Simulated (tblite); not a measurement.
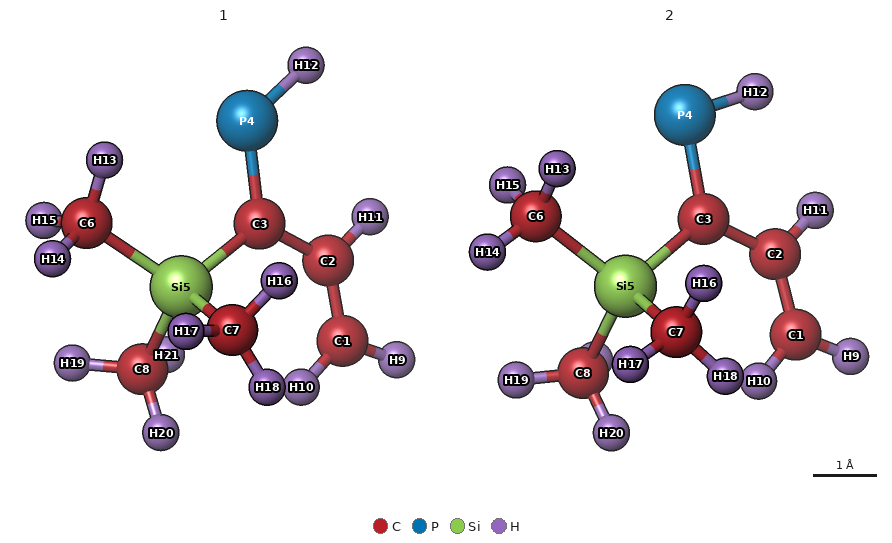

Two geometries of C₆H₁₃PSi, drawn at one scale. One is the start of a relaxation, the other its converged end. Style: ball-and-stick. Shown at a tilt.

All numbers below come from tblite, GFN2-xTB geometry optimisation, gas phase. 

Which geometry has the lower energy?

Answer. Structure 2 is the relaxed one. After 96 geometry steps the energy has fallen by 20.6 kcal/mol. The atom that moves furthest after the best rigid fit is H15 (0.64 Å). By element the largest moves are H 0.64 Å, P 0.26 Å, C 0.17 Å, Si 0.05 Å. Near-neighbour distances that change, for instance: C3–Si5 1.848 → 1.907 Å, C7–H16 1.136 → 1.086 Å, P4–H12 1.462 → 1.414 Å, Si5–C7 1.868 → 1.910 Å. Bond angles that change, for instance: C3–P4–H12 120.6° → 97.5°, H17–C7–H18 115.1° → 107.7°, Si5–C7–H16 105.0° → 111.0°. Among other motions, groups turn about Si5–C7 by about 25°, Si5–C6 by about 25°. Cost: 1.5 s on 1 thread of Arm Neoverse N1, with other jobs on the host.
